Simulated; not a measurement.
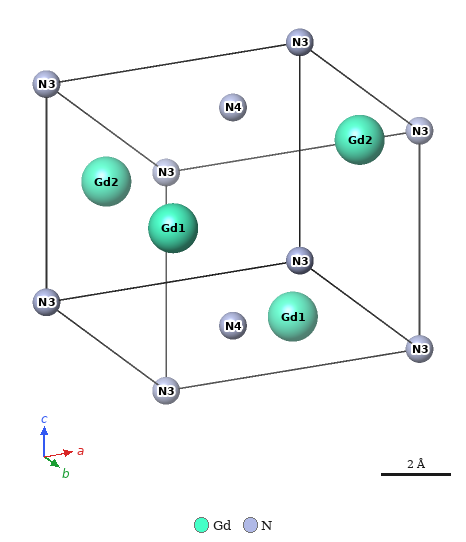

**Figure 1.** The structure as given in the input (ball-and-stick view of the cell of the calculation, seen at an oblique angle; atoms are numbered from 1 in the order of the input). An atom can appear more than once, as a periodic image.

# GdN: single-point calculation

GdN (4 atoms in the cell), computed with DFT, PBE, plane waves, PAW, Ueff = 6 eV on Gd f.

The structure was built on a prototype by a generator; it need not be a known phase. The run did not end well. Figures and captions count atoms from 1; the log counts them from 0 in places.

**What the program printed**
```
Gd: projections on atomic orbitals take those of the free atom [Kr 4d10] 4f7 5s2 5p6 5d1 6s2, of charge +0.00 (hamiltonian.pseudopotentials.projection_atoms); the dataset's partial waves leave at most 2.5e-4 of an orbital's norm unspanned inside its sphere
N: projections on atomic orbitals take those of the free atom [He] 2s2 2p3, of charge +0.00 (hamiltonian.pseudopotentials.projection_atoms); the dataset's partial waves leave at most 9.3e-9 of an orbital's norm unspanned inside its sphere
Engine: dft, aarch64-unknown-linux-gnu
Pseudopotentials: kind: paw
Pseudopotential: Gd, paw, valence charge 18, recommended cutoff 420 eV (normal), Gd.paw
Pseudopotential: N, paw, valence charge 5, recommended cutoff 420 eV (normal), N.paw
Functional definition: PBE
  parameter kappa = 0.804
  parameter beta = 0.06672455060314922
  exchange = pbe_x(kappa = kappa, mu = beta*pi^2/3)
  correlation = pbe_c(beta = beta)
Crystal: 4 atoms, lattice volume = 453.609 Å³
Basis set: ecut = 420 eV, 8935 PW (Γ), exchange–correlation on 120×120×96 points (8 copies of the dense FFT grid, shifted against one another)
Bands: 36, of which v1, the nominal top of the filled ones, is band 23 counted from 1 (22 counted from 0)
Symmetry: 16 space group operations
Space group: P4/nmm (ITA 129), of the structure as read, at distance tolerance 7.7e-5 Å
Magnetic group: BNS 129.411 (UNI 1071), of the structure as read, at distance tolerance 7.7e-5 Å
k-points: 75 of 512
Non-local potential: Gd, projectors of the file, l = 0: 3, l = 1: 2, l = 2: 2, l = 3: 3
Non-local potential: N, projectors of the file, l = 0: 2, l = 1: 2, l = 2: 1
PAW form: soft (Blöchl's): semilocal exchange-correlation on the pseudo side does not see the compensation charge
PAW one-centre angular grid: Gd, 590 points (default); XC on 64 Gauss nodes
PAW one-centre angular grid: N, 110 points (default); XC on 64 Gauss nodes
Starting moments: Σ|m| = 14 μB on 2 of 4 sites
Initial wavefunctions: pseudopotential atomic-orbital guess
Functional: x = pbe(κ = 0.804, μ = 0.2195149727645171), c = pbe(β = 0.06672455060314922)
SCF iter   1: F=—  HF=-19417.522820 eV  |F-HF|=—  |Δ(HF+E_count)|=         —  Δρ=6.88e-2 (↑6.88e-2 ↓5.43e-2)  dr2=1.70e2  dr2_m=2.09e0  M=20.574 μB ∫|m|=20.574 μB  β_m=0.30  ethr=3.10e-3  ⟨swp⟩=6.4  Hψ=44673  notcnv=0
Mixer restart at iter 1: flushing history
automatic band count: the SCF goes on with 42 bands, as 36 were too few: the levels above may hold too much charge
preconditioner: auto → none  [metal: Δε(μ)=0.000 eV  Ē_g=7.132 eV  σ=0.050 eV  W_gap=0.00  n_scr=48 (ndim 8)  ℏωp=9.5 eV  f_vac=0.380  D(μ)=87.03/eV (n_scr^D=1564)  sad-step TF]
SCF iter   2: F=—  HF=-19427.236605 eV  |F-HF|=—  |Δ(HF+E_count)|=    9.71e0  Δρ=6.17e-2 (↑5.84e-2 ↓6.17e-2)  dr2=1.28e2  dr2_m=7.26e-1  M=14.000 μB ∫|m|=14.022 μB  β_m=0.23  ethr=3.10e-3  ⟨swp⟩=4.5  Hψ=17383  notcnv=0  defer=776
preconditioner: auto → Resta (q_TF=auto, 1.863 Å⁻¹)  ε∞=2.0  [insulator: Δε(μ)=1.081 eV  Ē_g=9.676 eV  σ=0.050 eV  W_gap=1.00  n_scr=48 (ndim 8)  ℏωp=9.5 eV  f_vac=0.362  D(μ)=0.00/eV (n_scr^D=0)  ε∞_Penn≈2.0]
spin=Collinear: Resta preconditioning applied to the charge; magnetization (m = ρ↑ − ρ↓) channel mixes plain (no charge-response kernel on spin).
SCF iter   3: F=—  HF=-19415.024384 eV  |F-HF|=—  |Δ(HF+E_count)|=    1.22e1  Δρ=3.50e-2 (↑3.14e-2 ↓3.50e-2)  dr2=5.33e1  dr2_m=4.46e-1  M=13.977 μB ∫|m|=14.287 μB  β_m=0.42  ethr=3.10e-3  ⟨swp⟩=3.7  Hψ=13759  notcnv=0  defer=1181
SCF iter   4: F=—  HF=-19412.378150 eV  |F-HF|=—  |Δ(HF+E_count)|=    2.65e0  Δρ=1.95e-2 (↑1.95e-2 ↓1.74e-2)  dr2=1.09e1  dr2_m=1.29e-1  M=16.070 μB ∫|m|=16.498 μB  β_m=0.44  ethr=3.10e-3  ⟨swp⟩=3.5  Hψ=14774  notcnv=0  defer=400
SCF iter   5: F=—  HF=-19412.945272 eV  |F-HF|=—  |Δ(HF+E_count)|=   5.67e-1  Δρ=2.47e-2 (↑1.54e-2 ↓2.47e-2)  dr2=1.74e1  dr2_m=3.63e-1  M=13.686 μB ∫|m|=15.671 μB  β_m=0.41  ethr=3.10e-3  ⟨swp⟩=2.9  Hψ=12836  notcnv=0  defer=194
SCF iter   6: F=—  HF=-19412.916824 eV  |F-HF|=—  |Δ(HF+E_count)|=   2.84e-2  Δρ=2.34e-2 (↑7.46e-3 ↓2.34e-2)  dr2=9.30e0  dr2_m=4.61e-1  M=13.531 μB ∫|m|=17.358 μB  β_m=0.31  ethr=3.10e-3  ⟨swp⟩=2.0  Hψ=8191  notcnv=0  defer=405
SCF iter   7: F=—  HF=-19413.525478 eV  |F-HF|=—  |Δ(HF+E_count)|=   6.09e-1  Δρ=3.01e-2 (↑3.01e-2 ↓1.44e-2)  dr2=4.21e0  dr2_m=2.00e0  M=13.238 μB ∫|m|=22.094 μB  β_m=0.69  ethr=3.10e-3  ⟨swp⟩=1.3  Hψ=6996  notcnv=0  defer=726
SCF iter   8: F=—  HF=-19413.693431 eV  |F-HF|=—  |Δ(HF+E_count)|=   1.68e-1  Δρ=3.10e-2 (↑3.10e-2 ↓1.48e-2)  dr2=4.87e0  dr2_m=2.10e0  M=13.361 μB ∫|m|=22.470 μB  β_m=0.84  ethr=3.10e-3  ⟨swp⟩=1.5  Hψ=7394  notcnv=0  defer=726
SCF iter   9: F=—  HF=-19413.944125 eV  |F-HF|=—  |Δ(HF+E_count)|=   2.51e-1  Δρ=3.16e-2 (↑3.16e-2 ↓1.39e-2)  dr2=6.08e0  dr2_m=2.07e0  M=13.638 μB ∫|m|=23.023 μB  β_m=0.21  ethr=3.10e-3  ⟨swp⟩=1.5  Hψ=7631  notcnv=0  defer=865
SCF iter  10: F=—  HF=-19413.477381 eV  |F-HF|=—  |Δ(HF+E_count)|=   4.67e-1  Δρ=2.95e-2 (↑2.95e-2 ↓1.25e-2)  dr2=4.50e0  dr2_m=1.76e0  M=13.962 μB ∫|m|=22.113 μB  β_m=0.63  ethr=3.10e-3  ⟨swp⟩=1.5  Hψ=7185  notcnv=0  defer=915
SCF iter  11: F=—  HF=-19413.449213 eV  |F-HF|=—  |Δ(HF+E_count)|=   2.82e-2  Δρ=2.11e-2 (↑2.11e-2 ↓1.39e-2)  dr2=7.47e0  dr2_m=7.27e-1  M=17.678 μB ∫|m|=21.248 μB  β_m=0.75  ethr=3.10e-3  ⟨swp⟩=2.1  Hψ=8295  notcnv=0  defer=1032
```

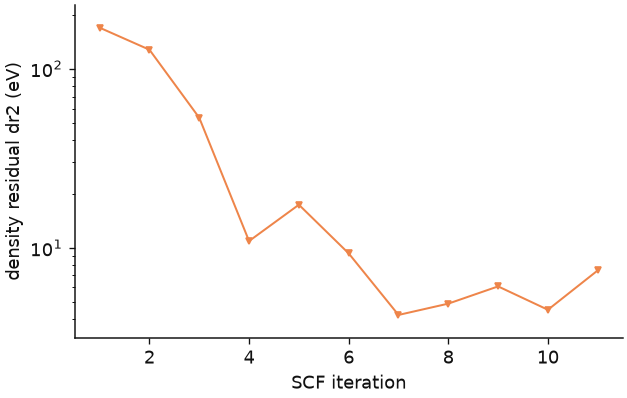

**Figure 2.** Convergence of the self-consistent field: density residual dr2 against the SCF iteration. The run ended after 11 iterations.

```
Error: SIGTERM received: cancelled by the caller after 11 completed SCF iterations
```

This output came from the following input.

**The input**
```yaml
crystal:
  lattice:
    - [8.17265465, 0.0, 0.0]
    - [0.0, 8.17265465, 0.0]
    - [0.0, 0.0, 6.79133382]
  atoms:
    - { symbol: Gd, position: [0.5, 0.0, 0.2439616392], spin: 7.0 }
    - { symbol: Gd, position: [0.0, 0.5, 0.7560383608], spin: 7.0 }
    - { symbol: "N", position: [0.0, 0.0, 0.0] }
    - { symbol: "N", position: [0.5, 0.5, 0.0] }
basis:
  ecutwfc: 420
  ecutrho_ratio: 4
kpoints:
  mp_grid: { grid: [8, 8, 8] }
hamiltonian:
  xc: pbe
  hubbard: { sites: [{ species: Gd, l: f, u_eff: 6.0 }] }
scf:
  occupations: { method: gaussian, width: 0.05 }
  max_iter: 80
output:
  forces: true
  stress: true
magnetization:
  spin_polarized: true
```

Launched with:
```bash
dft run input.yaml --threads 2 --pin off --max-ram 2662MiB --backend cpu --events-out ev --progress --plain --runs-dir out
```

**Outcome**

- outcome: stopped at the time limit
- space group (tolerance 0.01 Å): P4/nmm (129)
- hardware: 2 threads of Arm Neoverse V2, 24 GiB of memory available, shared host
- wall time: 85 s (CPU time 2.7 min)
- peak memory: 2.2 GiB

**Diagnosis**

This input holds a deliberate fault: a lattice typed in bohr (`crystal.lattice`). Numbers in bohr are read as ångström, so the cell is 1.89 times too large and the atoms hardly bond. The run was cut off by its time limit, so the output is incomplete. Warnings of the run: cancelled by the caller after 11 completed SCF iterations.
